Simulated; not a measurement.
# Which metal contacts 2H-WTe2? The Schottky-Mott estimate

If a metal and one layer of 2H-WTe2 lined up by their vacuum levels alone, the barrier for electrons would be the work function less the affinity, and that for holes the ionisation energy less the work function. What does that give for common contact metals?

Set-up. Plane waves with PAW datasets (the program's set soft_2), PBE. Layers: cell and atoms relaxed with a dispersion term, band edges read against the vacuum level. Here the gap is 1.20 eV, the ionisation energy 4.64 eV and the affinity 3.44 eV. Metals: relaxed slabs of 7 layers at the tabulated experimental lattice constant, Fermi-Dirac smearing of 0.1 eV, Ni with spin. Labels allow 0.1 eV either way.

The runs side by side:

```
   metal  work function (eV)  barrier for electrons (eV)  barrier for holes (eV)           by the rule
Sc(0001)                3.59                        0.15                    1.05     favours electrons
 Al(111)                4.03                        0.59                    0.61               mid-gap
Hf(0001)                4.33                        0.89                    0.31         favours holes
Ti(0001)                4.37                        0.93                    0.27         favours holes
 Ag(111)                4.49                        1.05                    0.15         favours holes
 Mo(110)                4.56                        1.12                    0.08   at the valence edge
 Cu(111)                4.82                        1.38                   −0.18  no barrier for holes
  W(110)                4.84                        1.40                   −0.20  no barrier for holes
Ru(0001)                5.01                        1.57                   −0.37  no barrier for holes
 Ni(111)                5.06                        1.62                   −0.42  no barrier for holes
 Pd(111)                5.24                        1.80                   −0.60  no barrier for holes
 Au(111)                5.27                        1.83                   −0.63  no barrier for holes
 Pt(111)                5.71                        2.27                   −1.07  no barrier for holes
```

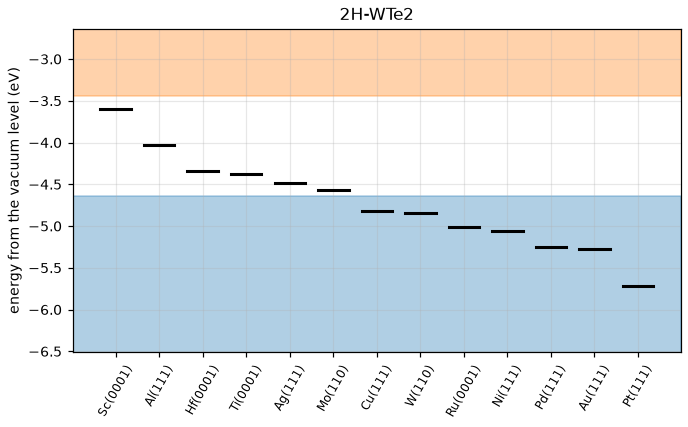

Fermi levels of the metals (black) against the layer's valence band (blue) and conduction band (orange).

**Reading.** By the rule the Fermi level lies over the conduction edge for 0, inside the gap for 6 and under the valence edge for 7 of the 13 metals. The middle of the gap lies 4.04 eV under the vacuum level: metals with a smaller work function favour electrons, those with a larger one holes. Worked for Cu(111): 4.82 − 3.44 = 1.38 eV and 4.64 − 4.82 = −0.18 eV, which add up to the gap, 1.20 eV.

Caveats: This is the limit without any interaction. A real contact lowers the metal's work function by compressing its electron tail, moves charge and can pin the Fermi level, so barriers at bonded contacts depend far less on the metal; van der Waals contacts come nearer to the rule. The layer is built from a prototype, and its stability was not tested. PBE gaps usually lie under quasiparticle gaps, which makes the two barriers together too small, and a missing barrier can be an artefact of that. Spin-orbit coupling is left out; in such layers it splits the valence bands and can move the edges by a tenth of an eV or more. The table is a selection: not every member that was run is listed.

Wall times in the study that this comes from, which may hold more runs than are used here, on shared hosts:

| run | level | formula | atoms | k-mesh | cutoff | hardware | runs | wall time |
| --- | --- | --- | --- | --- | --- | --- | --- | --- |
| cell relaxation | PBE-D3(BJ) | Te2W | 3 | 12×12×1 | 420 eV | 2 threads of Intel Xeon 6975P-C (Granite Rapids) | 1 | 30 s |
| SCF, bands and DOS | PBE-D3(BJ) | Te2W | 3 | 18×18×1 | 420 eV | 2 threads of Intel Xeon 6975P-C (Granite Rapids) | 1 | 11 s |
| SCF and bands | PBE-D3(BJ) | Te2W | 3 | 18×18×1 | 420 eV | 2 threads of Intel Xeon 6975P-C (Granite Rapids) | 2 | 10 to 11 s each |
| SCF | PBE | Sc | 7 | 14×14×1 | 420 eV to 1350 eV | 2 threads of Intel Xeon 6975P-C (Granite Rapids) | 3 | 40 s to 3.2 min each |
| SCF | LDA | Sc | 7 | 14×14×1 | 420 eV to 1061.2 eV | 2 threads of Intel Xeon 6975P-C (Granite Rapids) | 2 | 42 s to 3.1 min each |
| SCF | PBEsol | Sc | 7 | 14×14×1 | 420 eV | 2 threads of Intel Xeon 6975P-C (Granite Rapids) | 1 | 42 s |
| SCF | RPBE | Sc | 7 | 14×14×1 | 420 eV | 2 threads of Intel Xeon 6975P-C (Granite Rapids) | 1 | 43 s |
| SCF | r2SCAN | Sc | 7 | 14×14×1 | 500 eV | 2 threads of Intel Xeon 6975P-C (Granite Rapids) | 1 | 67 s |
| relaxation of atoms | PBE | Sc | 7 | 14×14×1 | 420 eV | 2 threads of Intel Xeon 6975P-C (Granite Rapids) | 1 | 50 s |
| SCF | PBE | Al | 7 | 16×16×1 | 420 eV to 570 eV | 2 threads of Arm Neoverse V2 | 3 | 8.6 to 12 s each |
| SCF | LDA | Al | 7 | 16×16×1 | 420 eV to 598.7 eV | 2 threads of Arm Neoverse V2 | 2 | 8.1 to 12 s each |
| SCF | PBEsol | Al | 7 | 16×16×1 | 420 eV | 2 threads of Arm Neoverse V2 | 1 | 7.6 s |
| SCF | RPBE | Al | 7 | 16×16×1 | 420 eV | 2 threads of Arm Neoverse V2 | 1 | 7.6 s |
| SCF | r2SCAN | Al | 7 | 16×16×1 | 500 eV | 2 threads of Arm Neoverse V2 | 1 | 16 s |
| relaxation of atoms | PBE | Al | 7 | 16×16×1 | 420 eV | 2 threads of Arm Neoverse V2 | 1 | 13 s |
| SCF | PBE | Hf | 7 | 15×15×1 | 420 eV to 1230 eV | 4 threads of Intel Xeon 6975P-C (Granite Rapids) | 3 | 51 s to 2.9 min each |
| SCF | LDA | Hf | 7 | 15×15×1 | 420 eV to 789.1 eV | 4 threads of Intel Xeon 6975P-C (Granite Rapids) | 2 | 45 to 48 s each |
| SCF | PBEsol | Hf | 7 | 15×15×1 | 420 eV | 4 threads of Intel Xeon 6975P-C (Granite Rapids) | 1 | 49 s |
| SCF | RPBE | Hf | 7 | 15×15×1 | 420 eV | 4 threads of Intel Xeon 6975P-C (Granite Rapids) | 1 | 49 s |
| SCF | r2SCAN | Hf | 7 | 15×15×1 | 500 eV | 4 threads of Intel Xeon 6975P-C (Granite Rapids) | 1 | 85 s |
| relaxation of atoms | PBE | Hf | 7 | 15×15×1 | 420 eV | 4 threads of Intel Xeon 6975P-C (Granite Rapids) | 1 | 2.8 min |
| SCF | PBE, spin-orbit | Hf | 7 | 15×15×1 | 420 eV | 4 threads of Intel Xeon 6975P-C (Granite Rapids) | 1 | 5.3 min |
| SCF | PBE | Ti | 7 | 16×16×1 | 420 eV to 1230 eV | 2 threads of Arm Neoverse N1 | 3 | 63 s to 7.6 min each |
| SCF | LDA | Ti | 7 | 16×16×1 | 420 eV to 1142.9 eV | 2 threads of Arm Neoverse N1 | 2 | 63 s to 6.5 min each |
| SCF | PBEsol | Ti | 7 | 16×16×1 | 420 eV | 2 threads of Arm Neoverse N1 | 1 | 62 s |
| SCF | RPBE | Ti | 7 | 16×16×1 | 420 eV | 2 threads of Arm Neoverse N1 | 1 | 60 s |
| SCF | r2SCAN | Ti | 7 | 16×16×1 | 500 eV | 2 threads of Arm Neoverse N1 | 1 | 2.1 min |
| relaxation of atoms | PBE | Ti | 7 | 16×16×1 | 420 eV | 2 threads of Arm Neoverse N1 | 1 | 3.1 min |
| SCF | PBE | various | 7 | 16×16×1 to 18×18×1 | 420 eV to 1800 eV | 4 threads of Arm Neoverse N1 | 24 | 37 s to 23 min each |
| SCF | LDA | various | 7 | 16×16×1 to 18×18×1 | 420 eV to 1251.7 eV | 4 threads of Arm Neoverse N1 | 16 | 36 s to 5.9 min each |
| SCF | PBEsol | various | 7 | 16×16×1 to 18×18×1 | 420 eV | 4 threads of Arm Neoverse N1 | 8 | 37 s to 1.7 min each |
| SCF | RPBE | various | 7 | 16×16×1 to 18×18×1 | 420 eV | 4 threads of Arm Neoverse N1 | 8 | 36 s to 1.7 min each |
| SCF | r2SCAN | various | 7 | 16×16×1 to 18×18×1 | 500 eV | 4 threads of Arm Neoverse N1 | 8 | 73 s to 3.1 min each |
| relaxation of atoms | PBE | various | 7 | 16×16×1 to 18×18×1 | 420 eV | 4 threads of Arm Neoverse N1 | 8 | 82 s to 4.4 min each |
| SCF | PBE, spin-orbit | various | 7 | 16×16×1 to 17×17×1 | 420 eV | 4 threads of Arm Neoverse N1 | 7 | 4.8 to 13 min each |
| SCF | PBE, spin-polarised | Ni | 7 | 19×19×1 | 420 eV to 1400 eV | 4 threads of Arm Neoverse N1 | 2 | 2.9 to 15 min each |
| SCF | LDA, spin-polarised | Ni | 7 | 19×19×1 | 420 eV to 1333.4 eV | 4 threads of Arm Neoverse N1 | 2 | 3.7 to 14 min each |
| SCF | PBEsol, spin-polarised | Ni | 7 | 19×19×1 | 420 eV | 4 threads of Arm Neoverse N1 | 1 | 2.9 min |
| SCF | RPBE, spin-polarised | Ni | 7 | 19×19×1 | 420 eV | 4 threads of Arm Neoverse N1 | 1 | 2.8 min |
| SCF | r2SCAN, spin-polarised | Ni | 7 | 19×19×1 | 500 eV | 4 threads of Arm Neoverse N1 | 1 | 34 min |
| relaxation of atoms | PBE, spin-polarised | Ni | 7 | 19×19×1 | 420 eV | 4 threads of Arm Neoverse N1 | 1 | 4.9 min |

[Logs are printed without paths, hosts, clocks, repeated set-up lines and the standing remarks that a program may print on its own settings, such as how far it seeks lower states.]
